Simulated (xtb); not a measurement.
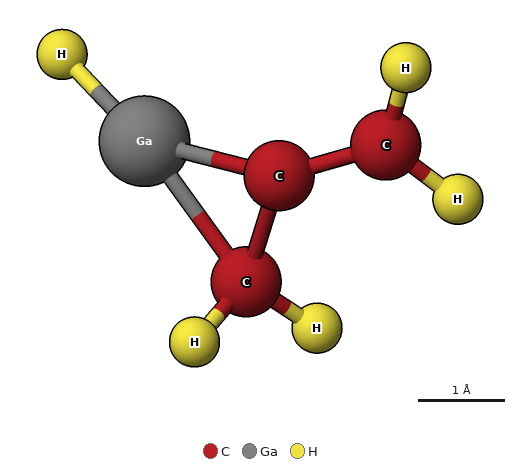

Fig. 1: The starting structure (ball-and-stick view, seen at a tilt). Sticks mark near contacts. Bond lengths as drawn: C–C 1.32 to 1.57 Å, C–Ga 1.96 to 2.04 Å, C–H 1.08 to 1.10 Å and Ga–H 1.61 Å.

## Run report: C₃H₅Ga, geometry relaxation (part 1 of 5)

System: C₃H₅Ga, SMILES C=[C]1[CH2][GaH]1.
Method: GFN1-xTB (xtb 6.7.1 later snapshot).

The input holds or restrains some coordinates. The geometry comes from this level: GFN2-xTB.

**Output**
```
* xtb version 6.7.1
   ID    Z sym.   atoms
    1    6 C      1-3
    2   31 Ga     4
    3    1 H      5-9
constraining angle 4 2 1 6 to  251.8000000°, actual value:   71.8327822°

           -------------------------------------------------
          |                Calculation Setup                |
           -------------------------------------------------

          program call               : xtb geo.gen --input input.inp --gfn 1 -c 0 --opt sloppy --pop --molden
          coordinate file            : geo.gen
          omp threads                :                     1

           -------------------------------------------------
          |                 G F N 1 - x T B                 |
           -------------------------------------------------

      * Hamiltonian:
        H0-scaling (s, p, d)           1.850000    2.250000    2.000000
        zeta-weighting                 0.000000
      * Dispersion:
        s8                             2.400000
        a1                             0.630000
        a2                             5.000000
        s9                             0.000000
      * Repulsion:
        kExp                           1.500000
        rExp                           1.000000
      * Coulomb:
        alpha                          2.000000
        third order                    atomic
        anisotropic                    false
      * Halogen bond correction:
        rad-scale                      1.300000
        damping                        0.440000

          ...................................................
          :                      SETUP                      :
          :.................................................:
          :  # basis functions                  32          :
          :  # atomic orbitals                  31          :
          :  # shells                           19          :
          :  # electrons                        20          :
          :  # halogen bonds                     0          :
          :  max. iterations                   250          :
          :  Hamiltonian                  GFN1-xTB          :
          :  restarted?                      false          :
          :  GBSA solvation                  false          :
          :  PC potential                    false          :
          :  electronic temp.          300.0000000     K    :
          :  accuracy                    1.0000000          :
          :  -> integral cutoff          0.2500000E+02      :
          :  -> integral neglect         0.1000000E-07      :
          :  -> SCF convergence          0.1000000E-05 Eh   :
          :  -> wf. convergence          0.2000000E-04 e    :
          :  Broyden damping             0.4000000          :
          :  net charge                          0          :
          :  unpaired electrons                  0          :
          ...................................................

 iter      E             dE          RMSdq      gap      omega  full diag
   1    -10.3368404 -0.103368E+02  0.832E+00    3.05       0.0  T
   2    -10.3484072 -0.115668E-01  0.508E+00    3.31       1.0  T
   3    -10.3444944  0.391278E-02  0.834E-01    3.05       1.0  T
   4    -10.3499792 -0.548484E-02  0.209E-01    3.23       1.0  T
   5    -10.3500578 -0.786023E-04  0.547E-02    3.21       1.0  T
   6    -10.3500792 -0.213610E-04  0.888E-03    3.22       3.8  T
   7    -10.3500795 -0.332835E-06  0.185E-03    3.22      18.1  T
   8    -10.3500795 -0.136732E-07  0.606E-04    3.22      55.0  T
   9    -10.3500795 -0.128222E-08  0.156E-04    3.22     213.0  T
  10    -10.3500795 -0.755715E-10  0.578E-05    3.22     577.1  T

   *** convergence criteria satisfied after 10 iterations ***

         #    Occupation            Energy/Eh            Energy/eV
      -------------------------------------------------------------
         1        2.0000           -0.6132354             -16.6870
       ...           ...                  ...                  ...
         4        2.0000           -0.5331575             -14.5080
         5        2.0000           -0.5127756             -13.9533
         6        2.0000           -0.4971636             -13.5285
         7        2.0000           -0.4775198             -12.9940
         8        2.0000           -0.4286563             -11.6643
         9        2.0000           -0.3920337             -10.6678
        10        2.0000           -0.3661678              -9.9639 (HOMO)
        11                         -0.2478135              -6.7433 (LUMO)
        12                         -0.2253701              -6.1326
        13                         -0.1443581              -3.9282
        14                         -0.1125991              -3.0640
        15                         -0.1088547              -2.9621
       ...                                ...                  ...
        31                          1.0932130              29.7478
      -------------------------------------------------------------
                  HL-Gap            0.1183542 Eh            3.2206 eV
             Fermi-level           -0.3069906 Eh           -8.3536 eV

 SCC (total)                   0 d,  0 h,  0 min,  0.009 sec
 SCC setup                      ...        0 min,  0.000 sec (  1.312%)
 Dispersion                     ...        0 min,  0.000 sec (  0.502%)
 classical contributions        ...        0 min,  0.000 sec (  0.107%)
 integral evaluation            ...        0 min,  0.002 sec ( 21.831%)
 iterations                     ...        0 min,  0.003 sec ( 32.418%)
 molecular gradient             ...        0 min,  0.004 sec ( 41.123%)
 printout                       ...        0 min,  0.000 sec (  2.540%)

         :::::::::::::::::::::::::::::::::::::::::::::::::::::
         ::                     SUMMARY                     ::
         :::::::::::::::::::::::::::::::::::::::::::::::::::::
         :: total energy             -10.107478234668 Eh    ::
         :: gradient norm              0.028175838628 Eh/a0 ::
         :: HOMO-LUMO gap              3.220582485592 eV    ::
         ::.................................................::
         :: SCC energy               -10.350079545651 Eh    ::
         :: -> electrostatic           0.006631172429 Eh    ::
         :: repulsion energy           0.145077519179 Eh    ::
         :: dispersion energy         -0.002476200012 Eh    ::
         :: halogen bond corr.         0.000000000000 Eh    ::
         :: add. restraining           0.099999991816 Eh    ::
         :: total charge              -0.000000000000 e     ::
         :::::::::::::::::::::::::::::::::::::::::::::::::::::

      -----------------------------------------------------------
     |                   =====================                   |
     |                        A N C O P T                        |
     |                   =====================                   |
     |               Approximate Normal Coordinate               |
     |                Rational Function Optimizer                |
      -----------------------------------------------------------

          ...................................................
          :                      SETUP                      :
          :.................................................:
          :   optimization level            sloppy          :
          :   max. optcycles                   200          :
          :   ANC micro-cycles                  20          :
          :   degrees of freedom                21          :
          :.................................................:
          :   RF solver                   davidson          :
          :   write xtbopt.log                true          :
          :   linear?                        false          :
          :   energy convergence         0.1000000E-03 Eh   :
          :   grad. convergence          0.6000000E-02 Eh/α :
          :   maximum RF displ.          1.0000000          :
          :   Hlow (freq-cutoff)         0.1000000E-01      :
          :   Hmax (freq-cutoff)         5.0000000          :
          :   S6 in model hess.         20.0000000          :
          ...................................................

generating ANC from exact Hessian ...
Using Lindh-Hessian (1995)
 Shifting diagonal of input Hessian by    5.6285115926381683E-002
 Lowest  eigenvalues of input Hessian
    0.010000    0.000000    0.000000    0.000000    0.000000    0.000000
    0.000000    0.058334    0.061703    0.065924    0.073633    0.077805
    0.099023    0.117096    0.136569    0.149476    0.190928    0.222900
 Highest eigenvalues
    0.620958    0.722433    1.053830    1.166653    1.322698    1.902118

........................................................................
.............................. CYCLE    1 ..............................
........................................................................

 iter      E             dE          RMSdq      gap      omega  full diag
   1    -10.3500795 -0.103501E+02  0.609E-06    3.22       0.0  T
   2    -10.3500795 -0.362377E-12  0.215E-06    3.22   15524.4  T
   3    -10.3500795 -0.444089E-13  0.617E-07    3.22   54053.8  T
     SCC iter.                  ...        0 min,  0.001 sec
     gradient                   ...        0 min,  0.004 sec
 * total energy  :   -10.1074782 Eh     change       -0.1614531E-10 Eh
   gradient norm :     0.0281755 Eh/α   predicted     0.0000000E+00 (-100.00%)
   displ. norm   :     0.0851309 α      lambda       -0.1673537E-02
   maximum displ.:     0.0402931 α      in ANC's #11, #7, #12, ...

........................................................................
.............................. CYCLE    2 ..............................
........................................................................

 iter      E             dE          RMSdq      gap      omega  full diag
   1    -10.3483559 -0.103484E+02  0.772E-02    3.49       0.0  T
   2    -10.3484095 -0.535835E-04  0.482E-02    3.45       1.0  T
   3    -10.3484172 -0.766371E-05  0.265E-02    3.46       1.3  T
   4    -10.3484172 -0.510671E-07  0.414E-03    3.46       8.0  T
   5    -10.3484173 -0.569661E-07  0.128E-03    3.46      26.0  T
   6    -10.3484173 -0.376990E-08  0.269E-04    3.46     123.9  T
   7    -10.3484173 -0.166031E-09  0.215E-05    3.46    1547.2  T
   8    -10.3484173 -0.477840E-12  0.969E-06    3.46    3438.5  T
     SCC iter.                  ...        0 min,  0.002 sec
     gradient                   ...        0 min,  0.004 sec
 * total energy  :   -10.1087052 Eh     change       -0.1226932E-02 Eh
   gradient norm :     0.0108202 Eh/α   predicted    -0.8428338E-03 ( -31.31%)
   displ. norm   :     0.2089608 α      lambda       -0.1150248E-02
   maximum displ.:     0.1736205 α      in ANC's #1, #7, #11, ...

........................................................................
.............................. CYCLE    3 ..............................
........................................................................

 iter      E             dE          RMSdq      gap      omega  full diag
   1    -10.3446293 -0.103446E+02  0.116E-01    3.65       0.0  T
   2    -10.3447679 -0.138551E-03  0.662E-02    3.67       1.0  T
   3    -10.3447751 -0.723471E-05  0.372E-02    3.67       1.0  T
   4    -10.3447750  0.111447E-06  0.837E-03    3.66       4.0  T
   5    -10.3447752 -0.257482E-06  0.178E-03    3.67      18.7  T
   6    -10.3447753 -0.129382E-07  0.565E-04    3.67      59.0  T
   7    -10.3447753 -0.678488E-09  0.101E-04    3.67     330.9  T
   8    -10.3447753 -0.320419E-10  0.157E-05    3.67    2127.4  T
     SCC iter.                  ...        0 min,  0.002 sec
     gradient                   ...        0 min,  0.004 sec
 * total energy  :   -10.1096797 Eh     change       -0.9745217E-03 Eh
   gradient norm :     0.0141833 Eh/α   predicted    -0.6002342E-03 ( -38.41%)
   displ. norm   :     0.6716212 α      lambda       -0.2666948E-02
   maximum displ.:     0.6124864 α      in ANC's #1, #7, #11, ...

........................................................................
.............................. CYCLE    4 ..............................
........................................................................

 iter      E             dE          RMSdq      gap      omega  full diag
   1    -10.2917019 -0.102917E+02  0.489E-01    3.16       0.0  T
   2    -10.2932982 -0.159631E-02  0.304E-01    3.24       1.0  T
   3    -10.2934663 -0.168107E-03  0.174E-01    3.23       1.0  T
   4    -10.2934673 -0.919820E-06  0.246E-02    3.23       1.4  T
   5    -10.2934695 -0.227096E-05  0.725E-03    3.23       4.6  T
   6    -10.2934697 -0.192610E-06  0.182E-03    3.23      18.3  T
   7    -10.2934697 -0.126025E-07  0.297E-04    3.23     112.1  T
   8    -10.2934697 -0.260261E-09  0.432E-05    3.23     771.3  T
   9    -10.2934697 -0.345679E-11  0.115E-05    3.23    2903.0  T
     SCC iter.                  ...        0 min,  0.002 sec
     gradient                   ...        0 min,  0.004 sec
 * total energy  :   -10.0987992 Eh     change        0.1088049E-01 Eh
   gradient norm :     0.1028091 Eh/α   predicted    -0.1934981E-02 (-117.78%)
   displ. norm   :     0.3995718 α      lambda       -0.2595114E-01
   maximum displ.:     0.3770672 α      in ANC's #1, #9, #4, ...

........................................................................
.............................. CYCLE    5 ..............................
........................................................................

 iter      E             dE          RMSdq      gap      omega  full diag
   1    -10.3383015 -0.103383E+02  0.399E-01    3.66       0.0  T
   2    -10.3389546 -0.653082E-03  0.222E-01    3.60       1.0  T
   3    -10.3390126 -0.580078E-04  0.126E-01    3.61       1.0  T
   4    -10.3390137 -0.108989E-05  0.106E-02    3.61       3.2  T
   5    -10.3390146 -0.961256E-06  0.357E-03    3.61       9.3  T
   6    -10.3390147 -0.388570E-07  0.691E-04    3.61      48.3  T
   7    -10.3390147 -0.803130E-09  0.172E-04    3.61     194.0  T
   8    -10.3390147 -0.745022E-10  0.309E-05    3.61    1077.1  T
     SCC iter.                  ...        0 min,  0.002 sec
     gradient                   ...        0 min,  0.004 sec
 * total energy  :   -10.1113487 Eh     change       -0.1254952E-01 Eh
   gradient norm :     0.0303619 Eh/α   predicted    -0.1504723E-01 (  19.90%)
   displ. norm   :     0.0822072 α      lambda       -0.1491064E-02
   maximum displ.:     0.0383522 α      in ANC's #9, #1, #5, ...

........................................................................
.............................. CYCLE    6 ..............................
........................................................................

 iter      E             dE          RMSdq      gap      omega  full diag
   1    -10.3393777 -0.103394E+02  0.784E-02    3.66       0.0  T
   2    -10.3394193 -0.416342E-04  0.241E-02    3.66       1.4  T
   3    -10.3394219 -0.262848E-05  0.116E-02    3.66       2.9  T
   4    -10.3394220 -0.867796E-07  0.534E-03    3.66       6.2  T
   5    -10.3394220 -0.261704E-07  0.782E-04    3.66      42.6  T
   6    -10.3394220 -0.125937E-08  0.176E-04    3.66     189.3  T
   7    -10.3394220 -0.125560E-09  0.395E-05    3.66     843.1  T
     SCC iter.                  ...        0 min,  0.001 sec
     gradient                   ...        0 min,  0.004 sec
 * total energy  :   -10.1126714 Eh     change       -0.1322661E-02 Eh
   gradient norm :     0.0217446 Eh/α   predicted    -0.7505692E-03 ( -43.25%)
   displ. norm   :     0.5257048 α      lambda       -0.6976082E-02
   maximum displ.:     0.2788097 α      in ANC's #1, #8, #5, ...

........................................................................
.............................. CYCLE    7 ..............................
........................................................................
```

The xtb run behind this (9 atoms in its input) needed 0.26 s of wall time on one thread of Arm Neoverse N1. The command was `xtb geo.gen --input input.inp --gfn 1 -c 0 --opt sloppy --pop --molden > out.txt`. The host was shared with other jobs, which can slow a run.
